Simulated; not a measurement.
# A vibronic line shape, S = 14.7

A model of a colour centre with displaced harmonic modes; the modes are chosen for illustration and stand for no material. The left panel shows one vibration and how strongly an electronic transition excites it, the right one the spectrum that follows at 0 K. The transition without any vibration lies at 3.467 eV (dashed).

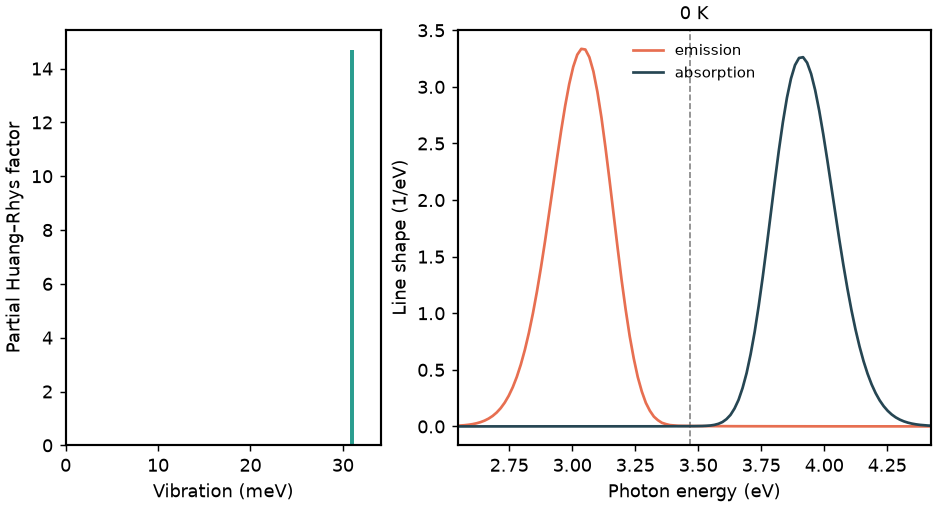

The Huang–Rhys factor is 14.70, the mean number of quanta that the transition leaves behind at low temperature, and the relaxation energy 0.46 eV. At absolute zero the zero-phonon line has a share exp(−14.70) = 4.1 × 10⁻⁷ of the line shape, before the factor of the photon energy that emission and absorption add, so the spectrum is all sideband. Emission peaks at 3.036 eV and absorption at 3.916 eV, on either side of the zero-phonon line.

Unless a measurement is named, the values are calculated.

Cost of the run (sum-sidebands (post-processing)): 0.16 s of wall time on 1 thread of Arm Neoverse N1, shared host.
